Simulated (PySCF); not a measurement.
NMR shielding calculation of C2H9NSi3

System: C2H9NSi3, SMILES C#C[SiH2][Si@@H](N)[SiH3].
Method: GIAO HCTH407/aug-pcSseg-1 NMR shielding, non-relativistic, gas phase (PySCF 2.14.0).

The geometry comes from this level: GFN2-xTB. It belongs to a series of runs on one base structure; here: HCTH407/aug-pcSseg-1; grid level 1; guess atom. Figures and captions count atoms from 1; the log counts them from 0 in places.

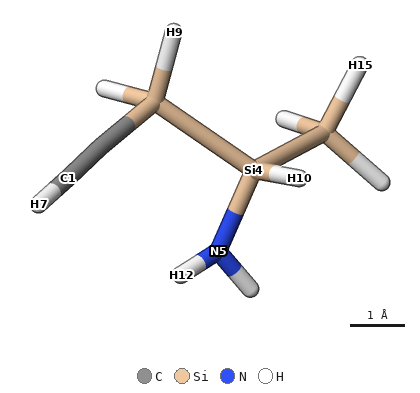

The input geometry (stick view, seen at a tilt; atoms are numbered from 1 in the order of the input).

## Input file
```
{"job": {"kind": "nmr", "xc": "HCTH407", "basis": "aug-pcSseg-1", "pop": false, "grid": 1, "scf": {"guess": "atom"}}, "charge": 0, "multiplicity": 1}
C      3.396402     0.180865     1.734597
C      2.492540    -0.391147     1.183836
Si     1.047729    -1.199739     0.350330
Si    -0.722234     0.285131     0.131088
N     -0.052989     1.613718    -0.757786
Si    -2.580814    -0.392729    -1.064079
H      4.199510     0.663655     2.214724
H      1.581126    -1.718662    -0.918331
H      0.721064    -2.366888     1.185531
H     -1.149987     0.708295     1.494554
H     -0.656335     2.356719    -1.072221
H      0.831729     2.002080    -0.471861
H     -3.590147     0.654161    -1.263972
H     -2.262031    -0.898302    -2.402128
H     -3.259976    -1.489167    -0.366195
```

The first line tells a small driver script what to run in PySCF; the rest is the geometry in Å.

Command:
```bash
OMP_NUM_THREADS=1 python <driver script> task.json out
```

## The program's output
```
final grid: 56968 points
cycle   1  E = -1004.2326089804  dE =  1.122e+00  |g| = 1.583e+00  |ddm| = 5.894e+00
cycle   2  E = -1001.3746961547  dE =  2.858e+00  |g| = 3.007e+00  |ddm| = 1.995e+01
cycle   3  E = -1004.7308951299  dE = -3.356e+00  |g| = 5.897e-01  |ddm| = 1.982e+01
cycle   4  E = -1004.8270001444  dE = -9.611e-02  |g| = 3.174e-01  |ddm| = 2.080e+00
cycle   5  E = -1004.8408087114  dE = -1.381e-02  |g| = 2.316e-01  |ddm| = 8.096e-01
cycle   6  E = -1004.8541211787  dE = -1.331e-02  |g| = 8.939e-02  |ddm| = 3.993e-01
cycle   7  E = -1004.8561788455  dE = -2.058e-03  |g| = 1.712e-02  |ddm| = 1.476e-01
cycle   8  E = -1004.8562718655  dE = -9.302e-05  |g| = 3.109e-03  |ddm| = 5.616e-02
cycle   9  E = -1004.8562750367  dE = -3.171e-06  |g| = 6.118e-04  |ddm| = 1.184e-02
cycle  10  E = -1004.8562751577  dE = -1.210e-07  |g| = 2.098e-04  |ddm| = 2.495e-03
cycle  11  E = -1004.8562751738  dE = -1.613e-08  |g| = 4.256e-05  |ddm| = 7.243e-04
cycle  12  E = -1004.8562751744  dE = -5.800e-10  |g| = 2.140e-05  |ddm| = 1.765e-04
converged SCF energy = -1004.8562751744

GIAO shielding tensors (ppm)
atom      isotropic    diamagn.    paramagn.     s11        s22        s33       span
  0 C       85.330     253.807    -168.478      1.138      4.942    249.909    248.771
  1 C      102.976     243.039    -140.063      9.872     13.563    285.492    275.620
  2 Si     440.545     879.823    -439.278    413.828    450.766    457.042     43.215
  3 Si     393.154     878.781    -485.627    354.590    363.392    461.480    106.890
  4 N      258.566     310.322     -51.756    227.804    254.590    293.305     65.501
  5 Si     461.559     879.845    -418.286    443.548    457.973    483.155     39.607
  6 H       29.857      38.657      -8.800     24.614     24.956     40.000     15.386
  7 H       27.305      26.649       0.656     23.593     26.325     31.996      8.404
  8 H       27.327      26.101       1.226     23.424     26.296     32.261      8.836
  9 H       25.718      26.798      -1.081     22.698     23.565     30.889      8.191
 10 H       31.735      34.169      -2.434     23.604     28.935     42.666     19.062
 11 H       31.365      34.889      -3.523     22.778     29.189     42.129     19.351
 12 H       28.087      27.318       0.768     25.032     25.926     33.302      8.270
 13 H       28.256      27.683       0.573     25.025     26.428     33.313      8.288
 14 H       28.314      27.179       1.135     25.101     26.114     33.726      8.626
```

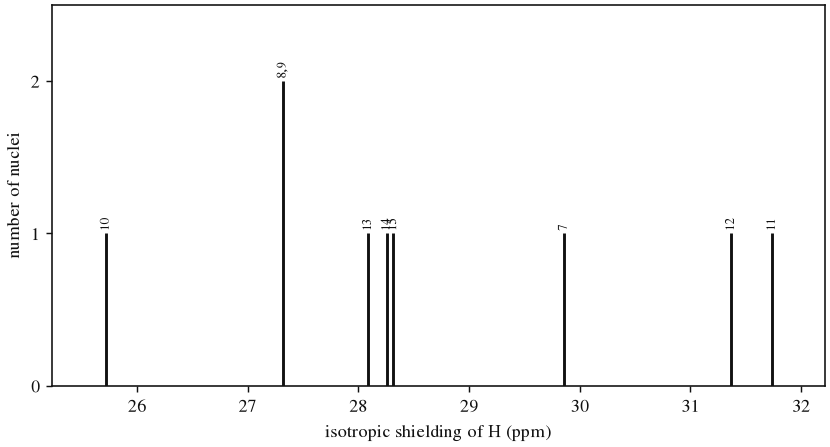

Isotropic shieldings of the hydrogen nuclei in this fixed geometry, labelled by atom number; shielding grows to the right, so chemical shift grows to the left. The least shielded is H10 (25.7 ppm), the most shielded H11 (31.7 ppm).

## Summary

```json
{"quantity": "outcome", "value": "converged"}
{"quantity": "total energy", "value": "−1004.856275 hartree"}
{"quantity": "HOMO", "value": "−6.20 eV"}
{"quantity": "LUMO", "value": "−1.83 eV"}
{"quantity": "dipole moment", "value": "1.47 D"}
{"quantity": "isotropic shielding, C", "value": "85.3 to 103.0 ppm"}
{"quantity": "isotropic shielding, Si", "value": "393.2 to 461.6 ppm"}
{"quantity": "isotropic shielding, N", "value": "258.6 ppm"}
{"quantity": "isotropic shielding, H", "value": "25.7 to 31.7 ppm"}
{"quantity": "hardware", "value": "1 CPU thread, shared host"}
{"quantity": "wall time", "value": "39 s"}
{"quantity": "peak memory", "value": "0.82 GiB"}
```

## Notes

Settings chosen away from the usual ones: HCTH407/aug-pcSseg-1; grid level 1; guess atom.

Hardware: one thread of Arm Neoverse V1. The machine was shared with other jobs.
